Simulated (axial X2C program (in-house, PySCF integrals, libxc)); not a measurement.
# Run report: MoBr, relativistic diatomic calculation

- system: MoBr, single determinant with M_S = 5/2 and |Λ| = 0.
- method: HF, spin-free X2C-1e, Mo dyall-cv3z, Br dyall-cv3z (cores contracted) (axial X2C program (in-house, PySCF integrals, libxc))

## Input file
```
{"zs": [42, 35], "q": 0, "bas": ["dyall-cv3z", "dyall-cv3z"], "levels": ["PBE0", "HF", "BP86"], "cc": true, "r0": 2.52, "thr": -1.0, "nmax": 90, "npts": 10, "nst": 2, "ntry": 6}
```

The line is the task of a batch: nuclear charges, charge, bases, the levels to run, a first guess of the distance and further settings. This report covers HF without spin-orbit coupling. The log is that of the reference distance 2.44 Å.

Hardware: 1 thread of INTEL XEON PLATINUM @ 2.10GHz (Emerald Rapids), 24 GiB of memory available, shared host.

The run was one of a batch that the task file lists, launched with:
```bash
python <driver script> task.json out
```

## Log
```
spin-free X2C-1e  HF
basis functions 256  fitting functions 1258  grid points 5798
iter        total energy     max residual
   1      -6650.784777229     3.89e-01
   2      -6650.818384360     7.70e-03
   3      -6650.820108592     2.11e-02
   4      -6650.820455041     3.01e-03
   5      -6650.820481898     6.45e-04
   6      -6650.820486731     4.91e-04
   7      -6650.820487971     1.32e-04
   8      -6650.820488438     9.84e-05
   9      -6650.820488727     1.24e-04
  10      -6650.820488937     5.67e-05
  11      -6650.820489023     2.25e-05
  12      -6650.820489045     1.67e-05
  13      -6650.820489049     6.66e-06
  14      -6650.820489049     1.30e-06
converged
one-electron -9846.71822706  Coulomb 3091.09327105  exact exchange -214.00311502  xc functional 0.00000000  nuclear repulsion 318.80758199
correlated 13  virtual 307  natural virtual 89  E(MP2) -0.264034523  MP2 remainder -0.011700643
iter   CCSD correlation   residual
   1     -0.266517005   8.88e-02
   2     -0.271470817   3.30e-02
   3     -0.272598839   1.39e-02
   4     -0.272688317   5.74e-03
   5     -0.272731956   1.68e-03
   6     -0.272736404   6.23e-04
   7     -0.272736965   2.43e-04
   8     -0.272737235   9.20e-05
   9     -0.272736372   4.37e-05
  10     -0.272736635   2.15e-05
  11     -0.272736665   7.86e-06
  12     -0.272736739   2.48e-06
  13     -0.272736734   8.70e-07
(T) -0.010369079883463705  T1 0.0197  D1 0.0395  max T2 0.039
```

## The points of the curve

```
R (Å)   E (hartree)  dipole (D; origin at the first atom, positive when the second is positive)  highest filled (eV)  lowest empty (eV)
2.294  −6650.808171                                                                       −4.95                −8.33              −0.09
2.367  −6650.816065                                                                       −5.42                −8.45              −0.20
2.440  −6650.820489                                                                       −5.89                −8.57              −0.32
2.525  −6650.822412                                                                       −6.44                −8.72              −0.46
2.611  −6650.821833                                                                       −6.98                −8.85              −0.60
```

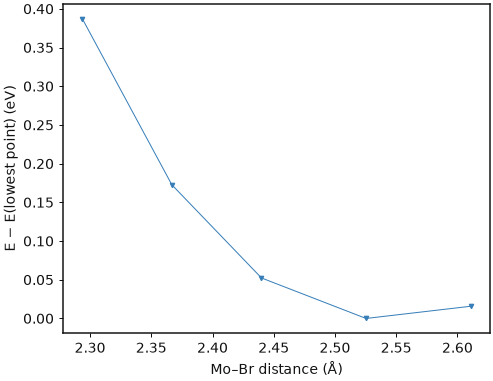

Energy at 5 bond lengths, for one set of occupations held fixed; the line joins the points. The lowest point is at 2.53 Å; the points are too few or too rough near it for spectroscopic constants. The lowest point lies 2.12 eV below Mo + Br.

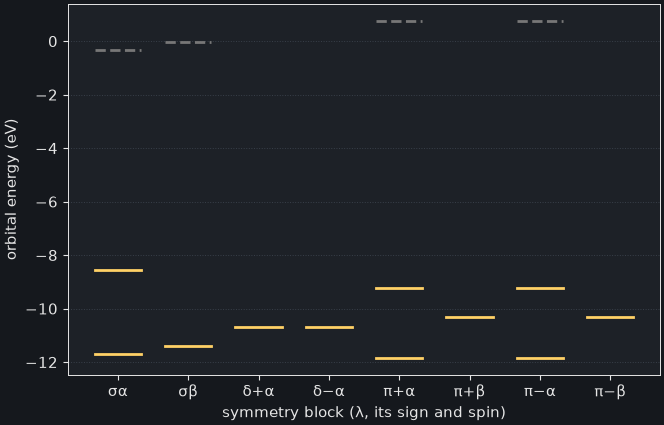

Orbital energies near the frontier at 2.44 Å, filled (solid) and empty (dashed); a label such as π−α means λ = −1 and α spin. The highest filled orbital (σα; 46 % Mo s, 42 % Mo d) lies at −8.57 eV, the lowest empty one (σα; 41 % Mo p, 37 % Mo s) at −0.32 eV.

## Results in brief

```
                    quantity      value
                     outcome  converged
largest ⟨S²⟩ along the curve       8.78
                   wall time      6.6 s
                 peak memory   0.91 GiB
```

## Remarks

Hartree–Fock lacks correlation, so it usually binds too weakly. Limits: 5 of the 10 points asked for were kept.
